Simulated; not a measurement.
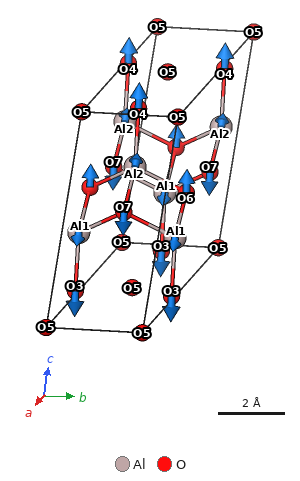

A relaxation of solid Al₂O₅ (a generated structure, set up in C2/m). The starting structure is drawn; blue arrows show the displacements (the part carried along by the change of the cell is left out), 5 times their true length.

Style: ball-and-stick. Shown: the conventional cell (2 times the calculation's cell), slightly off an axis. Lengths and directions refer to the drawn axes.

The calculation used DFT PBE, scalar-relativistic, plane waves, PAW. Set-up: plane-wave cutoff 420 eV; k-point mesh 10 × 10 × 6; occupations gaussian; smearing width 0.02 eV; no spin polarisation; cell and atoms relaxed; force threshold 0.005 eV/Å; at most 80 steps.

> Atoms of which element are displaced furthest, and by how much?

Oxygen: up to 0.16 Å, against 0.10 Å for aluminium.

> Describe the change and its energy.

Over 21 accepted moves (29 points after the start) the energy falls by 3.8 meV per atom. The largest force component goes from 0.046 to 0.003 eV/Å. The pressure goes from 0.02 to 0.00 GPa. The line search rejected the trial step at point 6 of the run, counted from 0. The SCF was repeated 7 times at an unchanged geometry on a basis and grid sized afresh for the cell, which shifted the energy by 0.6 meV per atom at most. The largest moves relative to the cell, 0.16 Å, are those of O3 and O4. O3 goes along [−1 0 −3]. Largest moves by element: O 0.16 Å, Al 0.10 Å. Cell: a 10.739 → 10.559 Å (−1.7 %), b 3.019 → 3.020 Å (0.0 %), c 7.497 → 6.715 Å (−10.4 %), β 132.2° → 125.4°. Volume −3.1 %. Some distances before and after: Al1–O3 1.791 → 1.783 Å, Al1–O7 1.778 → 1.772 Å. Among the angles between lasting bonds that change: O3–Al1–O6 138.7° → 134.2°. The space group stays C2/m (No. 12). The run took 5.4 min on 4 threads of Intel(R) Xeon(R) Processor @ 2.50GHz (Skylake/Cascade Lake), on a shared host, peak memory 0.65 GiB.

Limits of the set-up: without a dispersion correction the spacing of layers or molecules that only dispersion holds together is unreliable.
